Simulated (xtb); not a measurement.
## Run report: GeAsPH$_{6}$, energy and gradient calculation

GeAsPH$_{6}$, computed with GFN1-xTB (xtb 6.7.1).

The geometry comes from this level: GFN2-xTB.

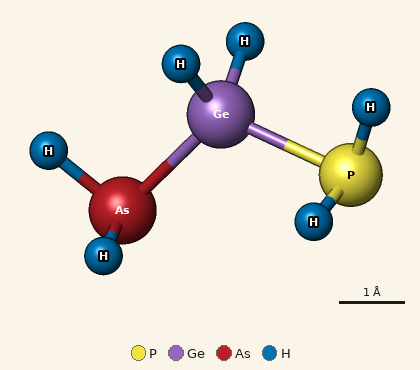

*The input geometry (ball-and-stick view, seen at a tilt). Sticks mark near contacts.*

### Summary

```json
{"quantity": "outcome", "value": "converged"}
{"quantity": "electrons treated", "value": "20"}
{"quantity": "total energy", "value": "−9.932448 hartree"}
{"quantity": "dispersion energy", "value": "−0.003422 hartree"}
{"quantity": "basis functions", "value": "42"}
{"quantity": "largest force", "value": "0.766 eV/Å"}
{"quantity": "HOMO", "value": "−11.12 eV"}
{"quantity": "LUMO", "value": "−6.16 eV"}
{"quantity": "dipole moment", "value": "1.39 D"}
{"quantity": "hardware", "value": "1 thread of Intel Xeon @ 2.90GHz (Ice Lake), 16 GiB of memory available, shared host"}
{"quantity": "peak memory", "value": "0.069 GiB"}
```

### Input file (mol.xyz)
```
9

P     -0.891270     1.131640    -1.589390
Ge     0.141280     0.445280     0.365690
As    -0.839160    -1.478370     1.426130
H     -0.400770     0.056160    -2.315400
H      0.171190     1.937070    -1.965400
H      1.658110     0.352450     0.175460
H      0.040600     1.645350     1.303130
H     -0.285290    -2.386770     0.363640
H      0.405320    -1.702810     2.236150
```

### File xcontrol
```
$chrg 0
$spin 0
$end
```

Command:
```bash
xtb mol.xyz -I xcontrol --json --gfn 1 --grad -P 1 > mol.out
```

### Output
```
* xtb version 6.7.1
   ID    Z sym.   atoms
    1   15 P      1
    2   32 Ge     2
    3   33 As     3
    4    1 H      4-9

           -------------------------------------------------
          |                Calculation Setup                |
           -------------------------------------------------

          program call               : xtb mol.xyz -I xcontrol --json --gfn 1 --grad -P 1
          coordinate file            : mol.xyz
          omp threads                :                     1

           -------------------------------------------------
          |                 G F N 1 - x T B                 |
           -------------------------------------------------

      * Hamiltonian:
        H0-scaling (s, p, d)           1.850000    2.250000    2.000000
        zeta-weighting                 0.000000
      * Dispersion:
        s8                             2.400000
        a1                             0.630000
        a2                             5.000000
        s9                             0.000000
      * Repulsion:
        kExp                           1.500000
        rExp                           1.000000
      * Coulomb:
        alpha                          2.000000
        third order                    atomic
        anisotropic                    false
      * Halogen bond correction:
        rad-scale                      1.300000
        damping                        0.440000

          ...................................................
          :                      SETUP                      :
          :.................................................:
          :  # basis functions                  42          :
          :  # atomic orbitals                  39          :
          :  # shells                           21          :
          :  # electrons                        20          :
          :  # halogen bonds                     0          :
          :  max. iterations                   250          :
          :  Hamiltonian                  GFN1-xTB          :
          :  restarted?                      false          :
          :  GBSA solvation                  false          :
          :  PC potential                    false          :
          :  electronic temp.          300.0000000     K    :
          :  accuracy                    1.0000000          :
          :  -> integral cutoff          0.2500000E+02      :
          :  -> integral neglect         0.1000000E-07      :
          :  -> SCF convergence          0.1000000E-05 Eh   :
          :  -> wf. convergence          0.2000000E-04 e    :
          :  Broyden damping             0.4000000          :
          :  net charge                          0          :
          :  unpaired electrons                  0          :
          ...................................................

 iter      E             dE          RMSdq      gap      omega  full diag
   1     -9.7717494 -0.977175E+01  0.431E+00    5.30       0.0  T
   2     -9.7189294  0.528200E-01  0.399E+00    3.99       1.0  T
   3     -9.8751594 -0.156230E+00  0.234E+00    4.75       1.0  T
   4     -9.9596060 -0.844466E-01  0.109E+00    4.86       1.0  T
   5     -9.9781867 -0.185807E-01  0.199E-01    4.90       1.0  T
   6     -9.9789460 -0.759338E-03  0.726E-02    4.97       1.0  T
   7     -9.9789934 -0.473779E-04  0.153E-02    4.96       2.2  T
   8     -9.9789890  0.444887E-05  0.225E-02    4.96       1.5  T
   9     -9.9789982 -0.923882E-05  0.117E-03    4.96      28.6  T
  10     -9.9789982 -0.191933E-07  0.251E-04    4.96     132.8  T
  11     -9.9789982 -0.530822E-09  0.574E-05    4.96     581.2  T
  12     -9.9789982 -0.234319E-10  0.147E-05    4.96    2267.1  T

   *** convergence criteria satisfied after 12 iterations ***

         #    Occupation            Energy/Eh            Energy/eV
      -------------------------------------------------------------
         1        2.0000           -0.7461856             -20.3047
       ...           ...                  ...                  ...
         4        2.0000           -0.5092296             -13.8568
         5        2.0000           -0.4938045             -13.4371
         6        2.0000           -0.4814610             -13.1012
         7        2.0000           -0.4695086             -12.7760
         8        2.0000           -0.4499963             -12.2450
         9        2.0000           -0.4195965             -11.4178
        10        2.0000           -0.4087768             -11.1234 (HOMO)
        11                         -0.2263925              -6.1605 (LUMO)
        12                         -0.2227219              -6.0606
        13                         -0.1960305              -5.3343
        14                         -0.1856975              -5.0531
        15                         -0.1762094              -4.7949
       ...                                ...                  ...
        39                          1.2874581              35.0335
      -------------------------------------------------------------
                  HL-Gap            0.1823843 Eh            4.9629 eV
             Fermi-level           -0.3175846 Eh           -8.6419 eV

 SCC (total)                   0 d,  0 h,  0 min,  0.011 sec
 SCC setup                      ...        0 min,  0.000 sec (  0.727%)
 Dispersion                     ...        0 min,  0.000 sec (  0.412%)
 classical contributions        ...        0 min,  0.000 sec (  0.326%)
 integral evaluation            ...        0 min,  0.003 sec ( 24.260%)
 iterations                     ...        0 min,  0.004 sec ( 31.218%)
 molecular gradient             ...        0 min,  0.005 sec ( 41.362%)
 printout                       ...        0 min,  0.000 sec (  1.566%)

         :::::::::::::::::::::::::::::::::::::::::::::::::::::
         ::                     SUMMARY                     ::
         :::::::::::::::::::::::::::::::::::::::::::::::::::::
         :: total energy              -9.932448256918 Eh    ::
         :: gradient norm              0.027466592697 Eh/a0 ::
         :: HOMO-LUMO gap              4.962928983563 eV    ::
         ::.................................................::
         :: SCC energy                -9.978998213266 Eh    ::
         :: -> electrostatic           0.011621706265 Eh    ::
         :: repulsion energy           0.049972311616 Eh    ::
         :: dispersion energy         -0.003422355268 Eh    ::
         :: halogen bond corr.         0.000000000000 Eh    ::
         :: add. restraining           0.000000000000 Eh    ::
         :: total charge               0.000000000000 e     ::
         :::::::::::::::::::::::::::::::::::::::::::::::::::::

           -------------------------------------------------
          |                Property Printout                |
           -------------------------------------------------

    * Orbital Energies and Occupations

         #    Occupation            Energy/Eh            Energy/eV
      -------------------------------------------------------------
         1        2.0000           -0.7461856             -20.3047
         2        2.0000           -0.7276317             -19.7999
         3        2.0000           -0.5949953             -16.1906
         4        2.0000           -0.5092296             -13.8568
         5        2.0000           -0.4938045             -13.4371
         6        2.0000           -0.4814610             -13.1012
         7        2.0000           -0.4695086             -12.7760
         8        2.0000           -0.4499963             -12.2450
         9        2.0000           -0.4195965             -11.4178
        10        2.0000           -0.4087768             -11.1234 (HOMO)
        11                         -0.2263925              -6.1605 (LUMO)
        12                         -0.2227219              -6.0606
        13                         -0.1960305              -5.3343
        14                         -0.1856975              -5.0531
        15                         -0.1762094              -4.7949
        16                         -0.1559555              -4.2438
        17                         -0.1276980              -3.4748
        18                         -0.1192706              -3.2455
        19                         -0.1043308              -2.8390
        20                         -0.0843962              -2.2965
        21                         -0.0811576              -2.2084
       ...                                ...                  ...
        39                          1.2874581              35.0335
      -------------------------------------------------------------
                  HL-Gap            0.1823843 Eh            4.9629 eV
             Fermi-level           -0.3175846 Eh           -8.6419 eV

  Mulliken/CM5 charges         n(s)   n(p)   n(d)
     1P    -0.02803 -0.22170   1.797  3.191  0.040
     2Ge   -0.02846 -0.14213   1.389  2.188  0.452
     3As    0.08798 -0.03387   1.839  3.044  0.029
     4H     0.04019  0.12904   0.960  0.000  0.000
     5H     0.04536  0.13450   0.955  0.000  0.000
     6H    -0.05954  0.00166   1.060  0.000  0.000
     7H    -0.06603 -0.00353   1.066  0.000  0.000
     8H     0.00262  0.06627   0.997  0.000  0.000
     9H     0.00591  0.06977   0.994  0.000  0.000

Wiberg/Mayer (AO) data.
largest (>0.10) Wiberg bond orders for each atom

 ---------------------------------------------------------------------------
     #   Z sym  total        # sym  WBO       # sym  WBO       # sym  WBO
 ---------------------------------------------------------------------------
     1  15 P    3.148 --     2 Ge   1.172     5 H    0.945     4 H    0.936
     2  32 Ge   4.329 --     1 P    1.172     3 As   1.086     7 H    0.930
                             6 H    0.914
     3  33 As   3.065 --     2 Ge   1.086     9 H    0.942     8 H    0.932
     4   1 H    1.003 --     1 P    0.936
     5   1 H    1.003 --     1 P    0.945
     6   1 H    0.997 --     2 Ge   0.914
     7   1 H    0.994 --     2 Ge   0.930
     8   1 H    1.002 --     3 As   0.932
     9   1 H    1.003 --     3 As   0.942
 ---------------------------------------------------------------------------

Topologies differ in total number of bonds
Writing topology from bond orders to xtbtopo.mol

 dipole moment from electron density (au)
     X       Y       Z
   0.2568  -0.3978  -0.2707  total (Debye):    1.386

           -------------------------------------------------
          | TOTAL ENERGY               -9.932448256918 Eh   |
          | GRADIENT NORM               0.027466592697 Eh/α |
          | HOMO-LUMO GAP               4.962928983563 eV   |
           -------------------------------------------------

------------------------------------------------------------------------
------------------------------------------------------------------------
 total:
 *  cpu-time:     0 d,  0 h,  0 min,  0.019 sec
 * ratio c/w:     1.000 speedup
 SCF:
 *  cpu-time:     0 d,  0 h,  0 min,  0.012 sec
 * ratio c/w:     1.000 speedup
```

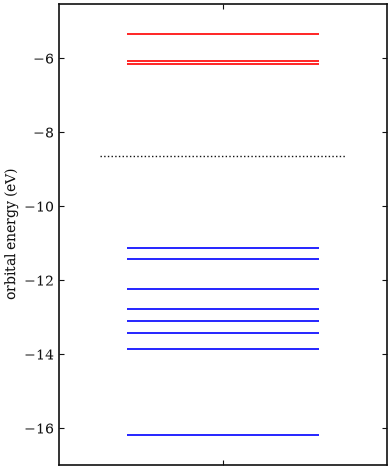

*Orbital energies near the frontier; the dotted line parts filled from empty levels, and levels within 0.02 eV of each other stand side by side.*

Highest filled −11.12 eV, lowest empty −6.16 eV, 4.96 eV apart.

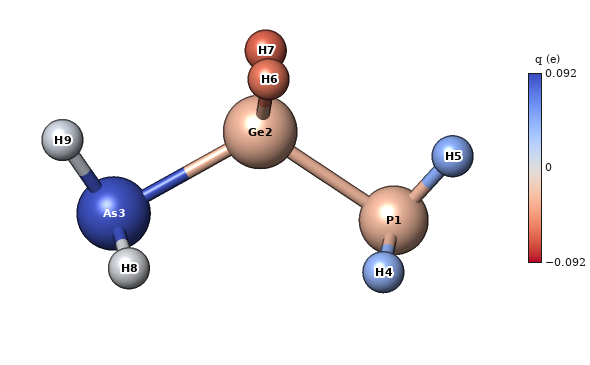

*Mulliken charges, as the colour of each atom (ball-and-stick view, seen at a tilt; atoms are numbered from 1 in the order of the input).*

By element: P −0.03, Ge −0.03, As +0.09 and H −0.07 to +0.05 e.
